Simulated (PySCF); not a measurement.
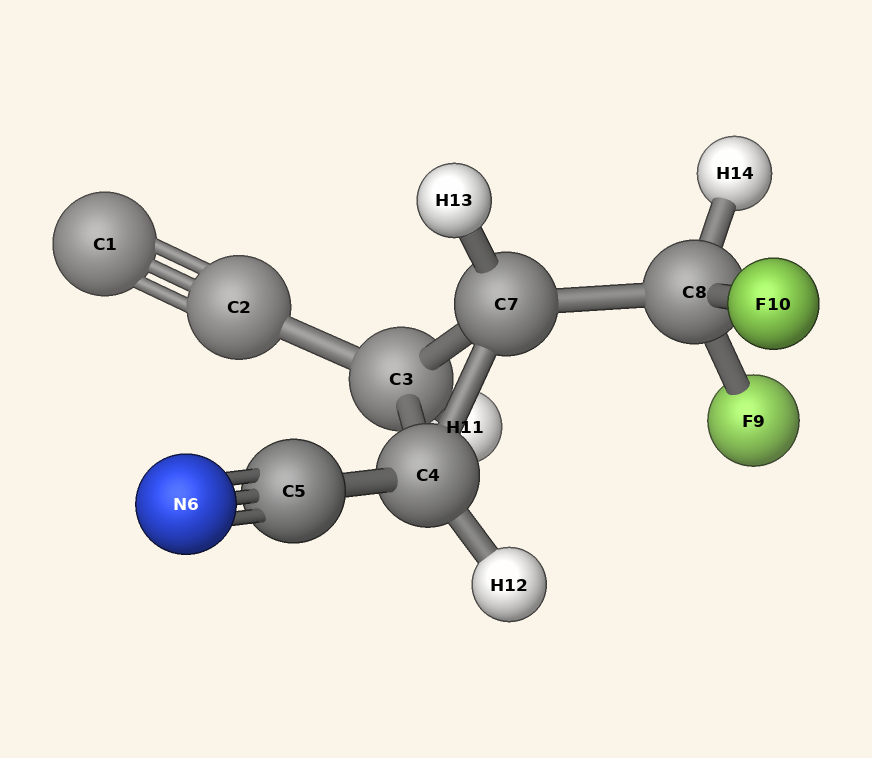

State: neutral, doublet. Computed geometry: GFN2-xTB optimisation. No frequency run is at hand to confirm it as a minimum. Level of theory: UKS B3LYP, pcH-1 on C F H N, non-relativistic (PySCF 2.14.0). Fermi-contact and spin-dipolar terms alone, no spin-orbit part.

Question. Which nucleus has the largest dipolar (anisotropic) hyperfine coupling?

Answer. 13C at C1: principal values −53.1, −52.8, 105.9 MHz.

List the isotropic and dipolar parts for the nuclei with the largest dipolar parts, one of each equivalent set.

```json
{"atom": "C1", "isotope": "13C", "a_iso (MHz)": "1090.9", "dipolar part (MHz)": "−53.1, −52.8, 105.9"}
{"atom": "C2", "isotope": "13C", "a_iso (MHz)": "221.3", "dipolar part (MHz)": "−25.5, −23.9, 49.4"}
{"atom": "C3", "isotope": "13C", "a_iso (MHz)": "18.2", "dipolar part (MHz)": "−2.7, −1.8, 4.5"}
{"atom": "H11", "isotope": "1H", "a_iso (MHz)": "−10.8", "dipolar part (MHz)": "−1.8, −1.1, 2.9"}
{"atom": "H13", "isotope": "1H", "a_iso (MHz)": "1.6", "dipolar part (MHz)": "−1.9, −0.9, 2.7"}
{"atom": "F10", "isotope": "19F", "a_iso (MHz)": "−3.2", "dipolar part (MHz)": "−2.1, 0.9, 1.2"}
{"atom": "C7", "isotope": "13C", "a_iso (MHz)": "−7.7", "dipolar part (MHz)": "−1.8, 0.7, 1.0"}
{"atom": "C4", "isotope": "13C", "a_iso (MHz)": "−7.7", "dipolar part (MHz)": "−1.2, 0.5, 0.8"}
```

Timing: the PySCF run behind this (14 atoms in its input) took 1.8 min (wall time) on one thread of Arm Neoverse V1, with a peak memory of 1.1 GiB. The host was shared, so the time is rough.
